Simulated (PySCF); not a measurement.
Run report: WOF₂, single-point calculation

The run: single-point calculation of WOF₂. Method and program: RKS-based PBE0, W def2-TZVP with ECP60, O def2-TZVP, F def2-TZVP; non-relativistic Hamiltonian with a scalar-relativistic core potential; density fitting (PySCF 2.14.0).

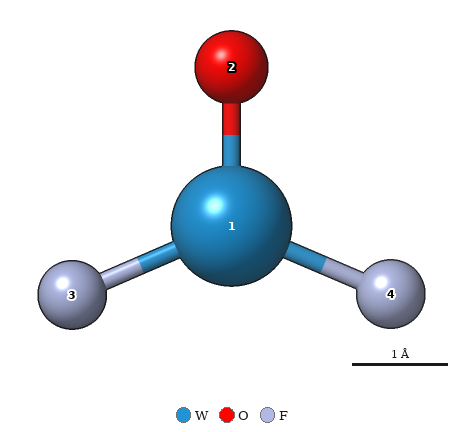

The structure (ball-and-stick view, seen on its broad side; atoms are numbered from 1 in the order of the input). Sticks mark near contacts. Bond lengths as drawn: F–W 1.83 Å and O–W 1.67 Å.

Input file:
```python
from pyscf import gto, scf, dft
mol = gto.M(atom='''
W      0.003120    -0.000000    -0.000000
O      1.672890    -0.000000     0.000000
F     -0.719320     1.682540     0.000000
F     -0.719320    -1.682540     0.000000''',
    basis={'W': 'def2-TZVP', 'O': 'def2-TZVP', 'F': 'def2-TZVP'},
    ecp={'W': 'def2-TZVP'},
    charge=0, spin=0)
mf = dft.RKS(mol, xc='PBE0')
mf.grids.atom_grid = (50, 194)
aux = {'W': 'def2-universal-JKFIT', 'O': 'def2-universal-JKFIT', 'F': 'def2-universal-JKFIT'}
mf = mf.density_fit(auxbasis=aux)
mf.conv_tol = 1e-08
mf.diis_space = 10
mf.max_cycle = 60
mf.init_guess = 'minao'
mf.verbose = 4
mf.kernel()
```

The script is an equivalent of the set-up of the self-consistent field. The run itself was carried out by a driver, which started from the orbitals of the step before it where there was one and computed the further properties.

Launched with:
```bash
OMP_NUM_THREADS=4 python axn.py task.json out
```

The program's output:
```
init E= -322.084459468344
  HOMO = -0.29535987753377  LUMO = -0.257570280469461  gap/eV = 1.02831
cycle= 1 E= -341.511623756857  delta_E= -19.4  |g|= 1.57  |ddm|= 7.95
  HOMO = -0.271066514845223  LUMO = -0.256713525503164  gap/eV = 0.39056
cycle= 2 E= -336.085837233364  delta_E= 5.43  |g|= 5.19  |ddm|= 3.56
  HOMO = -0.228898739223585  LUMO = -0.0896340384572233  gap/eV = 3.78959
cycle= 3 E= -341.896126137568  delta_E= -5.81  |g|= 0.642  |ddm|= 2.94
  HOMO = -0.252532614839005  LUMO = -0.134885091767472  gap/eV = 3.20135
cycle= 4 E= -341.906618861493  delta_E= -0.0105  |g|=  0.6  |ddm|= 0.576
  HOMO = -0.264097689475815  LUMO = -0.137328186272999  gap/eV = 3.44957
cycle= 5 E= -341.967645831118  delta_E= -0.061  |g|= 0.0755  |ddm|= 0.272
  HOMO = -0.25184513050273  LUMO = -0.121496156380996  gap/eV = 3.54698
cycle= 6 E= -341.968673951068  delta_E= -0.00103  |g|= 0.0376  |ddm|= 0.079
  HOMO = -0.252386208168925  LUMO = -0.121810338377895  gap/eV = 3.55315
cycle= 7 E= -341.968943048111  delta_E= -0.000269  |g|= 0.006  |ddm|= 0.0169
  HOMO = -0.252119614585506  LUMO = -0.121371080879893  gap/eV = 3.55785
cycle= 8 E= -341.968949733197  delta_E= -6.69e-06  |g|= 0.000814  |ddm|= 0.00386
  HOMO = -0.25220738881125  LUMO = -0.121469667712482  gap/eV = 3.55755
cycle= 9 E= -341.968949864018  delta_E= -1.31e-07  |g|= 0.000136  |ddm|= 0.000771
  HOMO = -0.252217429245846  LUMO = -0.121474633937225  gap/eV = 3.55769
cycle= 10 E= -341.968949871789  delta_E= -7.77e-09  |g|= 2.93e-05  |ddm|= 0.00025
  HOMO = -0.252219359529697  LUMO = -0.121474531561471  gap/eV = 3.55775
```

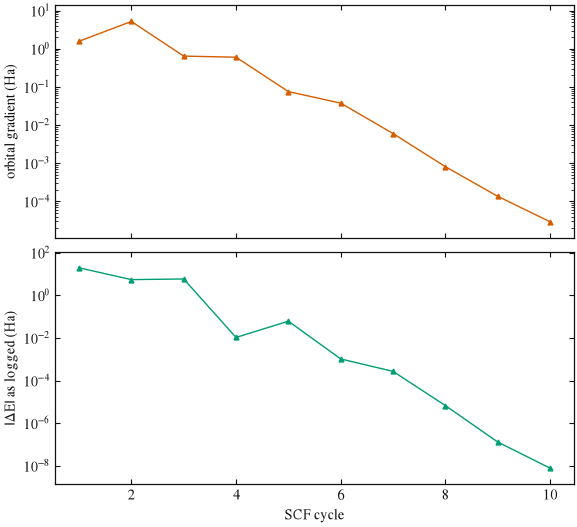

Convergence of the self-consistent field: orbital gradient and size of the energy change against the SCF cycle. The residual comes down, with one marked jump up, by a factor of about 3, at step 2.

```
Extra cycle  E= -341.968949872084  delta_E= -2.95e-10  |g|= 4.26e-05  |ddm|= 8.67e-05
converged SCF energy = -341.968949872084
```

Summary:

```tsv
quantity	value
outcome	converged
SCF energy	−341.968950 hartree
hardware	4 threads of Arm Neoverse V1, 112 GiB of memory available, shared host
wall time	5.7 s (CPU time 18 s)
peak memory	0.45 GiB
```
